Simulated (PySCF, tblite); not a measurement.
# C₃H₈OS: deprotonation, part 3 of 3

tblite 0.8.0 and PySCF 2.14.0. Atoms count from 0. Earlier steps stand in the parts before.

### Step 12. Geometry optimisation with GFN2-xTB

This step treats C3H7OS−, `C=[S@@]([O-])CC`.

Job settings and geometry (Å):

```
{"job": {"kind": "relax", "xc": "GFN2-xTB", "basis": "xTB"}, "charge": -1, "multiplicity": 1}
C      1.481200    -0.190300     0.460800
C      0.767300     0.227100    -0.842200
S     -0.824800     1.022800    -0.506900
C     -1.761800    -0.415800     0.037300
O     -0.651400     1.890500     0.716800
H      1.377800     0.642900     1.178100
H      1.010200    -1.071900     0.907100
H      2.539400    -0.394200     0.292700
H      1.357800     0.991100    -1.349100
H      0.598200    -0.612200    -1.520500
H     -1.269800    -0.855400     0.935800
H     -2.763600    -0.069700     0.339500
```

Log:

```text
step      E/eV     max force
  0    -473.51853    2.728
  1    -473.65983    1.545
  2    -473.73446    0.479
  3    -473.74812    0.397
  4    -473.76258    0.332
  5    -473.77136    0.329
  6    -473.78393    0.420
  7    -473.79658    0.460
  8    -473.80990    0.376
  9    -473.81925    0.300
 10    -473.82489    0.187
 11    -473.82737    0.140
 12    -473.82965    0.153
 13    -473.83228    0.184
 14    -473.83525    0.170
 15    -473.83820    0.153
 16    -473.84090    0.148
 17    -473.84343    0.173
 18    -473.84620    0.178
 19    -473.85004    0.183
 20    -473.85476    0.205
 21    -473.85876    0.136
 22    -473.86120    0.123
 23    -473.86292    0.131
 24    -473.86480    0.109
 25    -473.86637    0.115
 26    -473.86702    0.238
 27    -473.86861    0.116
 28    -473.86995    0.104
 29    -473.87234    0.152
 30    -473.87439    0.140
 31    -473.87608    0.153
 32    -473.87719    0.111
 33    -473.87799    0.088
 34    -473.87888    0.068
 35    -473.88043    0.081
 36    -473.88249    0.095
 37    -473.88387    0.073
 38    -473.88448    0.065
 39    -473.88482    0.049
 40    -473.88520    0.050
 41    -473.88549    0.047
 42    -473.88578    0.064
 43    -473.88598    0.061
 44    -473.88629    0.047
 45    -473.88665    0.053
 46    -473.88726    0.053
 47    -473.88781    0.053
 48    -473.88823    0.064
 49    -473.88855    0.057
 50    -473.88893    0.055
 51    -473.88945    0.067
 52    -473.88953    0.160
 53    -473.89065    0.073
 54    -473.89134    0.082
 55    -473.89263    0.090
 56    -473.89317    0.086
 57    -473.89385    0.064
 58    -473.89470    0.090
 59    -473.89567    0.145
 60    -473.89785    0.184
 61    -473.89146    0.645
 62    -473.90216    0.178
 63    -473.90501    0.137
 64    -473.89875    0.563
 65    -473.90979    0.091
 66    -473.91189    0.118
 67    -473.90832    0.487
 68    -473.91663    0.159
 69    -473.91900    0.180
 70    -473.91825    0.413
 71    -473.92617    0.158
 72    -473.92895    0.148
 73    -473.93330    0.153
 74    -473.93542    0.061
 75    -473.93602    0.051
 76    -473.93683    0.064
 77    -473.93727    0.130
 78    -473.93809    0.090
 79    -473.93989    0.110
 80    -473.94140    0.143
 81    -473.94309    0.149
 82    -473.94494    0.125
 83    -473.94620    0.100
 84    -473.94614    0.141
 85    -473.94741    0.074
 86    -473.94773    0.072
 87    -473.94887    0.063
 88    -473.94929    0.052
 89    -473.94958    0.043
 90    -473.94968    0.029
 91    -473.94974    0.031
 92    -473.94983    0.032
 93    -473.94992    0.030
 94    -473.95004    0.026
 95    -473.95013    0.026
 96    -473.95021    0.025
 97    -473.95030    0.026
 98    -473.95042    0.023
 99    -473.95054    0.022
100    -473.95065    0.022
101    -473.95072    0.021
102    -473.95080    0.021
103    -473.95093    0.025
104    -473.95109    0.026
105    -473.95121    0.022
106    -473.95127    0.019
107    -473.95132    0.016
108    -473.95138    0.015
109    -473.95144    0.019
110    -473.95149    0.019
111    -473.95153    0.018
112    -473.95157    0.017
113    -473.95164    0.020
114    -473.95175    0.027
115    -473.95189    0.032
116    -473.95205    0.038
117    -473.95224    0.041
118    -473.95248    0.040
119    -473.95279    0.064
120    -473.95310    0.037
121    -473.95327    0.089
122    -473.95344    0.016
123    -473.95350    0.012
124    -473.95353    0.014
125    -473.95355    0.010
```

Step by step: (not every step is listed)

| step | energy from step 0 (eV) | largest force (eV/Å) |
| --- | --- | --- |
| 0 | 0.0000 | 2.7281 |
| 1 | -0.1413 | 1.5453 |
| 2 | -0.2159 | 0.4795 |
| 3 | -0.2296 | 0.3969 |
| 4 | -0.2441 | 0.3322 |
| 5 | -0.2528 | 0.3294 |
| 6 | -0.2654 | 0.4197 |
| 7 | -0.2781 | 0.4600 |
| 8 | -0.2914 | 0.3760 |
| 19 | -0.3315 | 0.1825 |
| 30 | -0.3559 | 0.1398 |
| 41 | -0.3670 | 0.0470 |
| 52 | -0.3710 | 0.1602 |
| 63 | -0.3865 | 0.1368 |
| 74 | -0.4169 | 0.0610 |
| 85 | -0.4289 | 0.0741 |
| 96 | -0.4317 | 0.0246 |
| 107 | -0.4328 | 0.0158 |
| 118 | -0.4339 | 0.0403 |
| 120 | -0.4346 | 0.0369 |
| 121 | -0.4347 | 0.0888 |
| 122 | -0.4349 | 0.0164 |
| 123 | -0.4350 | 0.0122 |
| 124 | -0.4350 | 0.0139 |
| 125 | -0.4350 | 0.0097 |

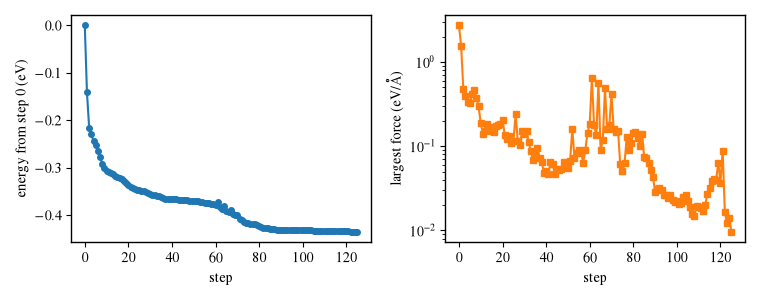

Energy and force, step by step.

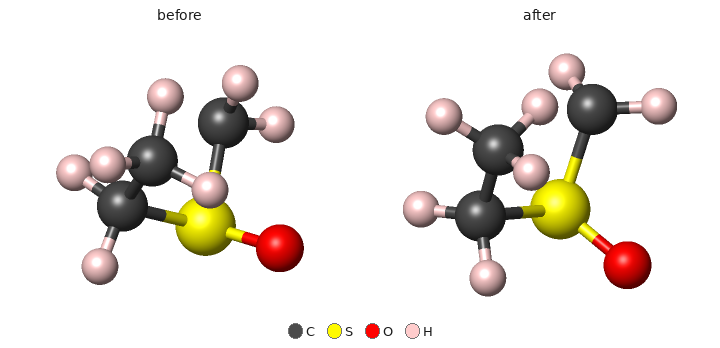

Before and after, at one scale.

Distances of close pairs at the start and the end, largest changes first:

| bond | before (Å) | after (Å) | change (Å) |
| --- | --- | --- | --- |
| C1–S2 | 1.811 | 1.990 | +0.179 |
| S2–C3 | 1.801 | 1.732 | -0.069 |
| C0–C1 | 1.543 | 1.495 | -0.048 |
| C0–H6 | 1.095 | 1.140 | +0.045 |
| C3–H10 | 1.115 | 1.088 | -0.027 |
| C0–H5 | 1.104 | 1.088 | -0.016 |
| C3–H11 | 1.102 | 1.095 | -0.008 |
| S2–O4 | 1.510 | 1.504 | -0.006 |

The end geometry stands in the next job.

### Step 13. Harmonic vibrations with GFN2-xTB

Job settings and geometry (Å):

```
{"job": {"kind": "ir", "xc": "GFN2-xTB", "basis": "xTB"}, "charge": -1, "multiplicity": 1}
C      1.427309    -0.351113     0.335245
C      0.911058     0.471005    -0.801460
S     -1.026333     0.835575    -0.528696
C     -1.365721    -0.428305     0.605184
O     -1.004636     2.139128     0.221610
H      1.970023     0.242848     1.067415
H      0.473259    -0.741252     0.821133
H      2.041151    -1.195943     0.021593
H      1.344057     1.462969    -0.894046
H      0.946704    -0.046943    -1.760124
H     -1.896594    -0.030496     1.467227
H     -1.959703    -1.192639     0.094114
```

Log:

```text
mode    cm-1     km/mol
  1      46.1      3.28
  2     190.6      7.20
  3     286.0     10.09
  4     323.7     44.80
  5     338.2      6.47
  6     378.1     28.95
  7     429.2    112.21
  8     470.5     12.95
  9     709.1     78.56
 10     759.4     19.98
 11     876.0     18.58
 12     953.2      8.14
 13     989.5     91.97
 14    1009.6     45.78
 15    1043.4    234.63
 16    1105.2      3.01
 17    1142.6     17.75
 18    1218.9      3.00
 19    1359.6     65.77
 20    1435.3     23.95
 21    1463.0     18.65
 22    1480.4      6.18
 23    1487.2      7.49
 24    2304.8    269.28
 25    2889.1    221.47
 26    2957.1     57.85
 27    2970.2    130.43
 28    2975.6    175.90
 29    3007.1     49.00
 30    3020.5     95.01
ZPE 236.975  H(298)-E 257.350  G(298)-E 158.081 kJ/mol  S 332.95 J/(mol K)
```

Which atoms move in the most intense modes:

| cm⁻¹ | km/mol | atoms |
| --- | --- | --- |
| 429 | 112.2 | S2 34 %, C1 29 %, H11 13 % |
| 990 | 92.0 | H10 33 %, H11 26 %, O4 20 % |
| 1043 | 234.6 | O4 40 %, S2 32 %, H11 12 % |
| 2305 | 269.3 | H6 93 % |
| 2889 | 221.5 | H11 92 % |
| 2970 | 130.4 | H10 91 % |
| 2976 | 175.9 | H9 50 %, H7 42 % |
| 3020 | 95.0 | H8 53 %, H5 40 % |

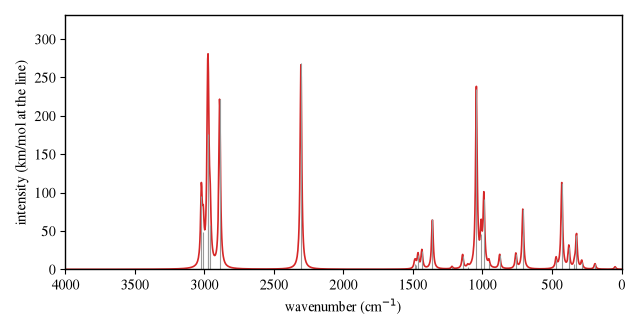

The infrared spectrum from these modes, unscaled. Lines are broadened to a width of 14 cm⁻¹ (Lorentzian).

### Step 14. Relaxing the molecule at PBE0-D3(BJ)/def2-SVP

This step treats C₃H₇OS−, `C=[S@@]([O-])CC`.

Settings changed since step 13:

```diff
@@ -1,2 +1,2 @@
-{"job": {"kind": "ir", "xc": "GFN2-xTB", "basis": "xTB"}, "charge": -1, "multiplicity": 1}
+{"job": {"xc": "PBE0", "basis": "def2-SVP", "d3": "d3bj", "grid": 1, "kind": "geom"}, "charge": -1, "multiplicity": 1}
 C      1.427309    -0.351113     0.335245
```

Log:

```text
step   0  E = -591.22381253  max force = 0.025892
step   1  E = -591.22923082  max force = 0.004800
step   2  E = -591.23284161  max force = 0.003329
step   3  E = -591.23707444  max force = 0.010975
step   4  E = -591.23961332  max force = 0.022930
step   5  E = -591.24206114  max force = 0.011182
step   6  E = -591.24314960  max force = 0.005531
step   7  E = -591.24345641  max force = 0.003790
step   8  E = -591.24357386  max force = 0.002056
step   9  E = -591.24360482  max force = 0.000449
step  10  E = -591.24360746  max force = 0.000286
optimisation converged
```

It took 1.8 min on 1 thread of Intel Xeon at 2.50GHz, shared host.

Step by step:

| step | energy from step 0 (eV) | largest force component (eV/Å) |
| --- | --- | --- |
| 0 | 0.0000 | 1.3314 |
| 1 | -0.1474 | 0.2468 |
| 2 | -0.2457 | 0.1712 |
| 3 | -0.3609 | 0.5644 |
| 4 | -0.4300 | 1.1791 |
| 5 | -0.4966 | 0.5750 |
| 6 | -0.5262 | 0.2844 |
| 7 | -0.5345 | 0.1949 |
| 8 | -0.5377 | 0.1057 |
| 9 | -0.5386 | 0.0231 |
| 10 | -0.5386 | 0.0147 |

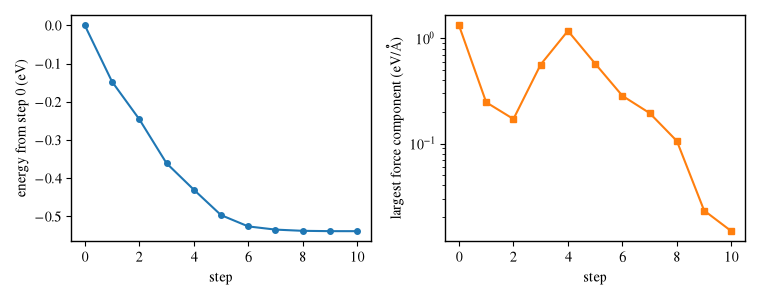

Energy and largest force along the relaxation.

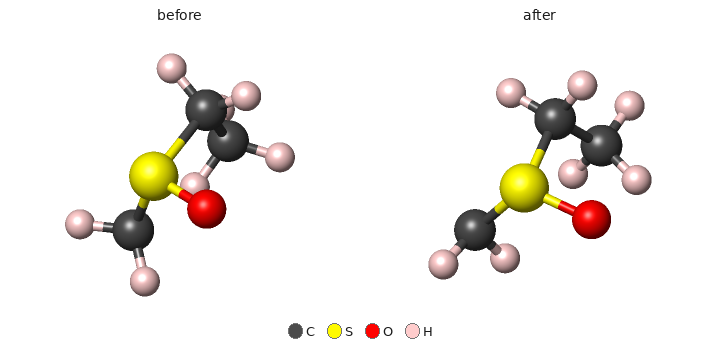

Before and after, at one scale.

Distances of close pairs at the start and the end, largest changes first:

| bond | before (Å) | after (Å) | change (Å) |
| --- | --- | --- | --- |
| C1–S2 | 1.990 | 1.852 | -0.139 |
| S2–O4 | 1.504 | 1.547 | +0.043 |
| C0–H6 | 1.140 | 1.101 | -0.038 |
| C3–H10 | 1.088 | 1.107 | +0.019 |
| S2–C3 | 1.732 | 1.713 | -0.018 |
| C0–C1 | 1.495 | 1.513 | +0.018 |
| C1–H8 | 1.086 | 1.104 | +0.018 |
| C0–H5 | 1.088 | 1.103 | +0.016 |

The final coordinates are the input of the step that follows.

| at the end point | value |
| --- | --- |
| point group (found at 0.08 Å tolerance) | C1 |
| rotational constants (GHz, main isotopes) | 5.563, 3.484, 2.837 |

### Step 15. Single point (C₃H₇OS−, C=[S@@]([O-])CC): PBE0-D3(BJ)/ma-def2-TZVP

Geometry: PBE0-D3(BJ)/def2-SVP.

Job settings and geometry (Å):

```
{"job": {"kind": "sp", "xc": "PBE0", "basis": "ma-def2-TZVP", "d3": "d3bj", "grid": 2}, "charge": -1, "multiplicity": 1}
C      1.516359    -0.114702     0.347739
C      0.697157     0.262024    -0.866626
S     -0.972825     0.879197    -0.358053
C     -1.661468    -0.563108     0.259073
O     -0.553796     1.982015     0.642863
H      1.414273     0.710141     1.073467
H      1.118566    -1.032976     0.806981
H      2.583316    -0.273866     0.112406
H      1.162228     1.108488    -1.401423
H      0.537916    -0.573050    -1.565165
H     -1.235302    -0.833961     1.244224
H     -2.748363    -0.386830     0.349677
```

Log:

```text
coarse grid: 10312 points
cycle   1  E = -591.4423921115  dE =  5.662e-01  |g| = 9.585e-01  |ddm| = 2.527e+00
cycle   2  E = -587.2949002116  dE =  4.147e+00  |g| = 3.220e+00  |ddm| = 3.473e+02
cycle   3  E = -591.5484646116  dE = -4.254e+00  |g| = 5.908e-01  |ddm| = 3.471e+02
cycle   4  E = -591.6304027677  dE = -8.194e-02  |g| = 2.668e-01  |ddm| = 1.048e+00
cycle   5  E = -591.6467911639  dE = -1.639e-02  |g| = 8.713e-02  |ddm| = 5.833e-01
cycle   6  E = -591.6485039539  dE = -1.713e-03  |g| = 3.352e-02  |ddm| = 1.366e-01
cycle   7  E = -591.6487528670  dE = -2.489e-04  |g| = 6.932e-03  |ddm| = 5.545e-02
cycle   8  E = -591.6487650999  dE = -1.223e-05  |g| = 1.354e-03  |ddm| = 1.958e-02
cycle   9  E = -591.6487654824  dE = -3.826e-07  |g| = 7.190e-04  |ddm| = 3.220e-03
final grid: 94184 points
cycle  10  E = -591.6437888040  dE = -3.936e-05  |g| = 1.106e-02  |ddm| = 8.460e-02
cycle  11  E = -591.6437321736  dE =  5.663e-05  |g| = 1.922e-02  |ddm| = 3.254e-02
cycle  12  E = -591.6438124350  dE = -8.026e-05  |g| = 3.515e-03  |ddm| = 2.790e-02
cycle  13  E = -591.6438147410  dE = -2.306e-06  |g| = 5.078e-04  |ddm| = 4.323e-03
cycle  14  E = -591.6438148059  dE = -6.494e-08  |g| = 1.108e-04  |ddm| = 7.794e-04
cycle  15  E = -591.6438148088  dE = -2.823e-09  |g| = 3.959e-05  |ddm| = 4.297e-04
converged SCF energy = -591.6438148088
```

Run time: 27 s. Hardware: 1 thread of Intel Xeon at 2.50GHz, shared host; peak memory 0.68 GiB.

### Step 16. Single point (C₃H₇OS−, C=[S@@]([O-])CC): PBE0-D3(BJ)/ma-def2-TZVP in benzonitrile

Geometry: PBE0-D3(BJ)/def2-SVP.

Settings changed since step 15:

```diff
@@ -1,2 +1,2 @@
-{"job": {"kind": "sp", "xc": "PBE0", "basis": "ma-def2-TZVP", "d3": "d3bj", "grid": 2}, "charge": -1, "multiplicity": 1}
+{"job": {"kind": "sp", "xc": "PBE0", "basis": "ma-def2-TZVP", "d3": "d3bj", "grid": 2, "solvent": "benzonitrile"}, "charge": -1, "multiplicity": 1}
 C      1.516359    -0.114702     0.347739
```

Log:

```text
final grid: 94184 points
cycle   1  E = -591.7366854012  dE = -3.221e-03  |g| = 5.734e-02  |ddm| = 1.112e+00
cycle   2  E = -591.7356974286  dE =  9.880e-04  |g| = 9.617e-02  |ddm| = 1.832e-01
cycle   3  E = -591.7374848459  dE = -1.787e-03  |g| = 1.288e-02  |ddm| = 8.492e-02
cycle   4  E = -591.7375204867  dE = -3.564e-05  |g| = 4.114e-03  |ddm| = 1.608e-02
cycle   5  E = -591.7375243402  dE = -3.854e-06  |g| = 1.160e-03  |ddm| = 8.512e-03
cycle   6  E = -591.7375246649  dE = -3.247e-07  |g| = 5.357e-04  |ddm| = 2.920e-03
cycle   7  E = -591.7375247386  dE = -7.376e-08  |g| = 4.308e-05  |ddm| = 1.028e-03
cycle   8  E = -591.7375247394  dE = -7.764e-10  |g| = 1.410e-05  |ddm| = 2.089e-04
converged SCF energy = -591.7375247394
```

Wall time 27 s (1 thread of Intel Xeon at 2.50GHz, shared host); peak memory 0.72 GiB.

### Step 17. Deprotonation: PBE0-D3(BJ)/ma-def2-TZVP

This step combines the energies above: geometries from PBE0-D3(BJ)/def2-SVP, zero-point and thermal terms from GFN2-xTB.

Job settings and geometry (Å):

```
{"job": {"kind": "ac", "geom": {"xc": "PBE0", "basis": "def2-SVP", "d3": "d3bj", "grid": 1}, "level": {"xc": "PBE0", "basis": "ma-def2-TZVP", "d3": "d3bj", "solvents": ["benzonitrile"]}}, "charge": 0, "multiplicity": 1}
C      1.464996    -0.184215     0.466109
C      0.778027     0.218460    -0.819221
S     -0.842276     1.030374    -0.510085
C     -1.759266    -0.430375     0.057855
O     -0.648205     1.894323     0.705468
H      1.388811     0.644593     1.186862
H      1.009810    -1.077710     0.918063
H      2.527905    -0.403221     0.287693
H      1.348800     0.997932    -1.347915
H      0.607605    -0.609526    -1.525848
H     -1.845131    -1.170782    -0.750269
H     -1.262903    -0.851416     0.942656
H     -2.755127    -0.063014     0.339613
```

Output (the driver's rows laid out field by field):

```text
deprotonation site by site, PBE0-D3(BJ)/ma-def2-TZVP // PBE0-D3(BJ)/def2-SVP

row 1
  formula                 C3H7OS
  charge                  -1
  multiplicity            1
  smiles                  C/C=[S@@](\C)[O-]
  kept                    yes
  pieces                  1
  point_group             C1
  atom                    1
  element                 C
  electronic              1632.08
  enthalpy                1598.35
  free_energy             1564.74
  solution                benzonitrile 1359.03
  share_gas               0.0004189
  share_solution          benzonitrile 5.164e-05

row 2
  formula                 C3H7OS
  charge                  -1
  multiplicity            1
  smiles                  C=[S@@]([O-])CC
  kept                    yes
  pieces                  1
  point_group             C1
  atom                    3
  element                 C
  electronic              1611.32
  enthalpy                1575.5
  free_energy             1545.46
  solution                benzonitrile 1334.56
  share_gas               0.9996
  share_solution          benzonitrile 0.9999
```

It took 6.9 min on 1 thread of Intel Xeon at 2.50GHz, shared host; peak memory 0.72 GiB.

Energy needed to remove a proton (kJ/mol, gas phase, 298 K for the thermal columns):

| site | product | electronic | enthalpy | free energy |
| --- | --- | --- | --- | --- |
| C1 | C/C=[S@@](\C)[O-] | 1632.1 | 1598.3 | 1564.7 |
| C3 | C=[S@@]([O-])CC | 1611.3 | 1575.5 | 1545.5 |

Free energies in a continuum (kJ/mol, same sign; the bare proton is left unsolvated, so these are no solution acidities or basicities): benzonitrile: C1 1359.0, C3 1334.6.

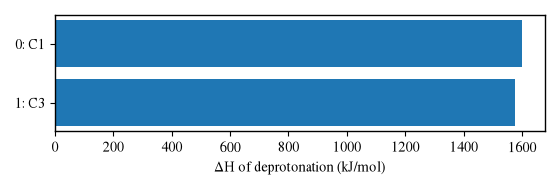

Energy needed to remove a proton, as enthalpies.

### Step 18. What came out

What follows sums up all 3 parts.

```
                                          quantity                  value
         strongest single infrared mode (GFN2-xTB)  1135 cm⁻¹, 299 km/mol
                      zero-point energy (GFN2-xTB)          66.5 kcal/mol
                                       point group                     C1
              rotational constants (main isotopes)   5.36, 3.31, 2.79 GHz
             surface potential, least and greatest     -2.07 V and 1.34 V
ΔH of deprotonation, C1 (PBE0-D3(BJ)/ma-def2-TZVP)          1598.3 kJ/mol
ΔH of deprotonation, C3 (PBE0-D3(BJ)/ma-def2-TZVP)          1575.5 kJ/mol
```

In words: No mode is imaginary among the 33: a minimum at this level. The strongest single mode, at 1135 cm⁻¹, moves mainly O4 and S2. Unscaled tight-binding wavenumbers are off by several per cent, some by more. Its intensities can rank the bands wrongly. The optimisation took 3 steps and gained 0.096 eV; among the close pairs (by a distance rule), S2–O4 changed most, from 1.463 to 1.504 Å (PBE0/def2-SVP). At PBE0-D3(BJ)/ma-def2-TZVP the ΔH of deprotonation runs from 1575.5 kJ/mol (C3) to 1598.3 kJ/mol (C1).
